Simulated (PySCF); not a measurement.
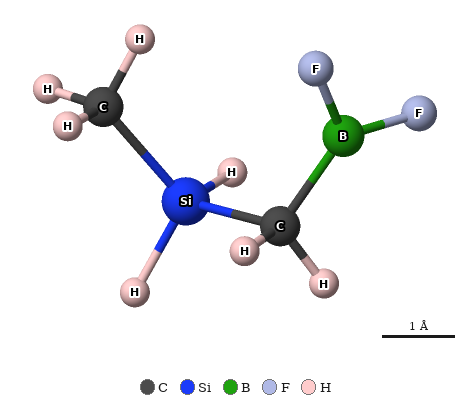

The starting structure (ball-and-stick view, seen at a tilt).

**Geometry relaxation, with input and output: C₂H₇BF₂Si**

The run: geometry relaxation of C₂H₇BF₂Si. Method and program: PBE0-D3(BJ)/def2-SVP geometry optimisation, gas phase (PySCF 2.14.0).

**The input**
```
{"job": {"xc": "PBE0", "basis": "def2-SVP", "d3": "d3bj", "grid": 1, "shake": 0.01, "kind": "geom"}, "charge": 0, "multiplicity": 1}
C     -1.750560     0.417510    -0.178790
Si    -0.514570    -0.940890    -0.497000
C      1.147100    -0.464230     0.318180
B      1.750160     0.842540    -0.304540
F      2.492060     0.853420    -1.383370
F      1.384920     2.056460     0.122130
H     -2.722960     0.208800    -0.630250
H     -1.918260     0.603910     0.875230
H     -1.432610     1.393120    -0.580040
H     -0.930290    -2.194940     0.153400
H     -0.315220    -1.156630    -1.923220
H      0.995560    -0.350130     1.400730
H      1.820510    -1.285810     0.172220
```

The first line tells a small driver script what to run in PySCF; the rest is the geometry in Å.

Launch command:
```bash
OMP_NUM_THREADS=1 python <driver script> task.json out
```

**Log**
```
step   0  E = -593.84308076  max force = 0.023325
step   1  E = -593.84632973  max force = 0.008173
step   2  E = -593.84682770  max force = 0.001978
step   3  E = -593.84698421  max force = 0.001669
step   4  E = -593.84700873  max force = 0.001017
step   5  E = -593.84701753  max force = 0.001444
step   6  E = -593.84701445  max force = 0.001466
step   7  E = -593.84703193  max force = 0.001334
step   8  E = -593.84704004  max force = 0.000864
step   9  E = -593.84703524  max force = 0.000631
step  10  E = -593.84702919  max force = 0.000350
step  11  E = -593.84702692  max force = 0.000198
optimisation converged
```

**Trajectory as extended XYZ (Å, eV, eV/Å), 8 of the 12 frames kept, from step=0 to step=11**
```
13
Properties=species:S:1:pos:R:3:forces:R:3 step=0 energy=-16159.29331
C    -1.7506    0.4175   -0.1788   -0.0888   0.4644  -0.4855
Si   -0.5146   -0.9409   -0.4970    0.4342   0.5956   0.9789
C     1.1471   -0.4642    0.3182   -0.0781   1.1066  -0.1873
B     1.7502    0.8425   -0.3045   -1.1994   0.1727   0.4121
F     2.4921    0.8534   -1.3834    0.5572  -0.2030  -0.4432
F     1.3849    2.0565    0.1221    0.1721  -0.4040   0.1102
H    -2.7230    0.2088   -0.6302   -0.2821  -0.1610  -0.1197
H    -1.9183    0.6039    0.8752   -0.0378  -0.1419   0.6915
H    -1.4326    1.3931   -0.5800    0.1943  -0.0919  -0.1594
H    -0.9303   -2.1949    0.1534   -0.2249  -0.4072   0.0746
H    -0.3152   -1.1566   -1.9232    0.0863  -0.1271  -0.7193
H     0.9956   -0.3501    1.4007   -0.1971   0.0643   0.0535
H     1.8205   -1.2858    0.1722    0.6639  -0.8676  -0.2064
13
Properties=species:S:1:pos:R:3:forces:R:3 step=2 energy=-16159.39526
C    -1.7650    0.3641    0.0002   -0.0180   0.0522   0.0417
Si   -0.4690   -0.9612   -0.2843    0.0478   0.0110  -0.0887
C     1.2520   -0.3419    0.2416   -0.0813  -0.0356  -0.0038
B     1.6212    0.8791   -0.6319    0.0761  -0.0324  -0.0986
F     2.3245    0.7646   -1.7507   -0.0428  -0.0014   0.1017
F     1.1915    2.1002   -0.3464    0.0109   0.0258   0.0456
H    -2.7426    0.0602   -0.4038    0.0053  -0.0187  -0.0035
H    -1.8915    0.5701    1.0749    0.0119  -0.0064  -0.0114
H    -1.4710    1.3069   -0.4867    0.0000  -0.0111  -0.0121
H    -0.8098   -2.2102    0.4636    0.0197   0.0015   0.0276
H    -0.3983   -1.2992   -1.7421   -0.0231  -0.0134   0.0175
H     1.1967   -0.0772    1.3091   -0.0155   0.0190  -0.0036
H     1.9613   -1.1719    0.1041    0.0090   0.0094  -0.0123
13
Properties=species:S:1:pos:R:3:forces:R:3 step=3 energy=-16159.39952
C    -1.7739    0.3682   -0.0083   -0.0044  -0.0009  -0.0290
Si   -0.4792   -0.9573   -0.3012    0.0157  -0.0201   0.0526
C     1.2382   -0.3463    0.2318   -0.0353   0.0581  -0.0858
B     1.6453    0.8810   -0.6173    0.0099   0.0082   0.0764
F     2.3635    0.7711   -1.7226    0.0128  -0.0059  -0.0483
F     1.2499    2.1086   -0.3055    0.0034  -0.0427   0.0071
H    -2.7544    0.0474   -0.3931    0.0059   0.0216   0.0089
H    -1.8816    0.5842    1.0656    0.0060   0.0073   0.0080
H    -1.4927    1.3051   -0.5145   -0.0161  -0.0078  -0.0005
H    -0.8008   -2.1973    0.4720   -0.0209   0.0074  -0.0060
H    -0.4308   -1.3174   -1.7525    0.0077   0.0064  -0.0123
H     1.1751   -0.0837    1.2990   -0.0201  -0.0120   0.0203
H     1.9415   -1.1801    0.0945    0.0354  -0.0195   0.0087
13
Properties=species:S:1:pos:R:3:forces:R:3 step=5 energy=-16159.40043
C    -1.7670    0.4076   -0.0297    0.0233  -0.0109  -0.0029
Si   -0.5027   -0.9515   -0.3118   -0.0274   0.0091  -0.0123
C     1.2244   -0.3794    0.2228    0.0525  -0.0398   0.0508
B     1.6810    0.8529   -0.5888   -0.0743   0.0013  -0.0201
F     2.3929    0.7513   -1.7000    0.0194   0.0089   0.0067
F     1.3228    2.0799   -0.2380    0.0225   0.0085  -0.0204
H    -2.7604    0.1006   -0.3897   -0.0109  -0.0026   0.0055
H    -1.8505    0.6472    1.0417    0.0025   0.0129  -0.0029
H    -1.4810    1.3284   -0.5605    0.0108   0.0145  -0.0034
H    -0.8595   -2.1713    0.4776   -0.0100  -0.0001  -0.0079
H    -0.4651   -1.3273   -1.7599    0.0060   0.0037   0.0026
H     1.1482   -0.1291    1.2935    0.0153  -0.0174  -0.0038
H     1.9169   -1.2257    0.0907   -0.0297   0.0120   0.0081
13
Properties=species:S:1:pos:R:3:forces:R:3 step=6 energy=-16159.40035
C    -1.7565    0.4318   -0.0385    0.0139   0.0006   0.0076
Si   -0.5148   -0.9492   -0.3135   -0.0316   0.0174  -0.0399
C     1.2180   -0.3991    0.2242    0.0571  -0.0599   0.0754
B     1.6876    0.8327   -0.5806   -0.0367   0.0028  -0.0387
F     2.4006    0.7347   -1.6922    0.0021  -0.0153   0.0287
F     1.3427    2.0604   -0.2212    0.0000   0.0370  -0.0098
H    -2.7568    0.1392   -0.3913   -0.0098  -0.0078   0.0037
H    -1.8315    0.6812    1.0315    0.0032   0.0096  -0.0069
H    -1.4590    1.3446   -0.5768    0.0157   0.0102  -0.0040
H    -0.8965   -2.1604    0.4769   -0.0022  -0.0040  -0.0036
H    -0.4768   -1.3276   -1.7612    0.0006   0.0000   0.0081
H     1.1396   -0.1530    1.2961    0.0230  -0.0051  -0.0146
H     1.9034   -1.2517    0.0944   -0.0353   0.0142  -0.0058
13
Properties=species:S:1:pos:R:3:forces:R:3 step=8 energy=-16159.40104
C    -1.7466    0.4436   -0.0406   -0.0070   0.0077  -0.0072
Si   -0.5177   -0.9480   -0.3140   -0.0109   0.0048  -0.0046
C     1.2170   -0.4083    0.2325    0.0109  -0.0030   0.0444
B     1.6788    0.8228   -0.5794    0.0023  -0.0093  -0.0137
F     2.3889    0.7175   -1.6919    0.0040  -0.0068   0.0105
F     1.3336    2.0536   -0.2290   -0.0056   0.0009  -0.0015
H    -2.7490    0.1611   -0.3967    0.0014   0.0025   0.0036
H    -1.8227    0.6929    1.0293    0.0056   0.0070  -0.0026
H    -1.4368    1.3542   -0.5765    0.0045  -0.0003  -0.0014
H    -0.9118   -2.1593    0.4703   -0.0044  -0.0014  -0.0033
H    -0.4750   -1.3232   -1.7621    0.0020   0.0024   0.0010
H     1.1417   -0.1619    1.3040    0.0039   0.0014  -0.0027
H     1.8997   -1.2614    0.1020   -0.0067  -0.0058  -0.0226
13
Properties=species:S:1:pos:R:3:forces:R:3 step=9 energy=-16159.40091
C    -1.7376    0.4626   -0.0458   -0.0101   0.0079  -0.0055
Si   -0.5255   -0.9444   -0.3148   -0.0023   0.0031   0.0033
C     1.2133   -0.4224    0.2389   -0.0060   0.0029   0.0325
B     1.6798    0.8058   -0.5747    0.0180  -0.0123  -0.0116
F     2.3895    0.6946   -1.6868    0.0017  -0.0022   0.0110
F     1.3389    2.0389   -0.2279   -0.0060  -0.0022   0.0013
H    -2.7433    0.1925   -0.4023    0.0025   0.0032   0.0015
H    -1.8115    0.7150    1.0235    0.0056   0.0053  -0.0020
H    -1.4149    1.3682   -0.5824    0.0022  -0.0017  -0.0033
H    -0.9373   -2.1522    0.4658   -0.0039  -0.0002  -0.0020
H    -0.4797   -1.3184   -1.7629    0.0014   0.0020  -0.0008
H     1.1390   -0.1763    1.3103    0.0002   0.0019  -0.0011
H     1.8896   -1.2800    0.1070   -0.0031  -0.0078  -0.0233
13
Properties=species:S:1:pos:R:3:forces:R:3 step=11 energy=-16159.40069
C    -1.7290    0.4896   -0.0549   -0.0022   0.0027  -0.0021
Si   -0.5384   -0.9372   -0.3161    0.0001   0.0022   0.0053
C     1.2058   -0.4421    0.2462   -0.0074   0.0014   0.0068
B     1.6893    0.7807   -0.5655    0.0089  -0.0038   0.0023
F     2.4022    0.6620   -1.6745    0.0039  -0.0028   0.0054
F     1.3588    2.0174   -0.2204   -0.0029  -0.0015  -0.0003
H    -2.7382    0.2345   -0.4121    0.0006   0.0030   0.0002
H    -1.7999    0.7474    1.0132    0.0036   0.0052  -0.0018
H    -1.3900    1.3874   -0.5944    0.0005   0.0003  -0.0047
H    -0.9729   -2.1387    0.4617   -0.0054   0.0014  -0.0018
H    -0.4900   -1.3117   -1.7641    0.0020   0.0007  -0.0012
H     1.1325   -0.1966    1.3176    0.0021  -0.0041   0.0020
H     1.8698   -1.3090    0.1110   -0.0039  -0.0045  -0.0102
```

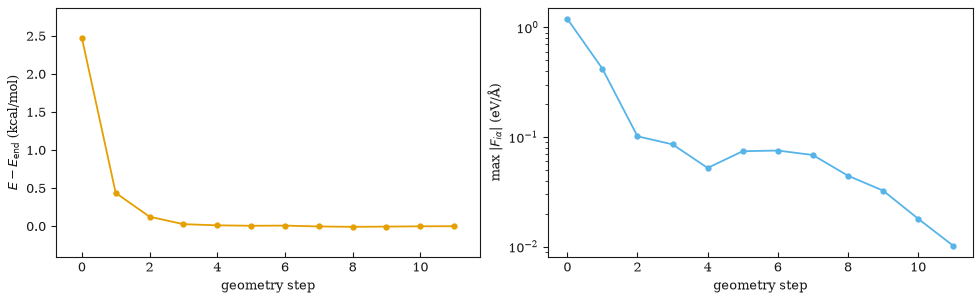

Progress of the relaxation, step by step (steps are counted from 0).

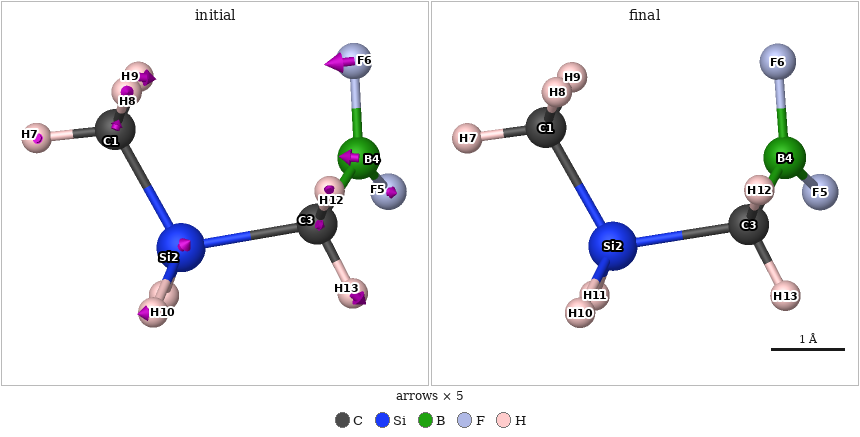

Before (left) and after (right) the relaxation, at one scale (ball-and-stick view, seen at a tilt). The pink arrows give the displacements, magnified 5 times. F6 moves most after the best rigid fit: 0.085 Å. Largest moves by element: F 0.085 Å, B 0.056 Å, H 0.053 Å, Si 0.042 Å, C 0.030 Å. Among the contacts that change: Si2–H11 1.456 → 1.496 Å, C3–H13 1.072 → 1.100 Å, Si2–H10 1.473 → 1.496 Å, C3–B4 1.568 → 1.545 Å. Among the angles that change: H8–C1–H9 104.3° → 107.7°, C3–Si2–H10 105.6° → 108.8°, Si2–C1–H8 113.2° → 110.7°. The energy falls by 2.48 kcal/mol in 11 geometry steps. The largest force component goes from 1.2 to 0.01 eV/Å. (Atoms are counted from 1 in the order of the input.)

**Results in brief**

| quantity | value |
| --- | --- |
| outcome | converged |
| total energy | −593.847027 hartree |
| dipole moment | 1.61 D |
| point group | C1 |
| hardware | 1 CPU thread, shared host |
| wall time | 62 s |
| peak memory | 0.51 GiB |

Hardware: one thread of Arm Neoverse V2. The machine was shared with other jobs.
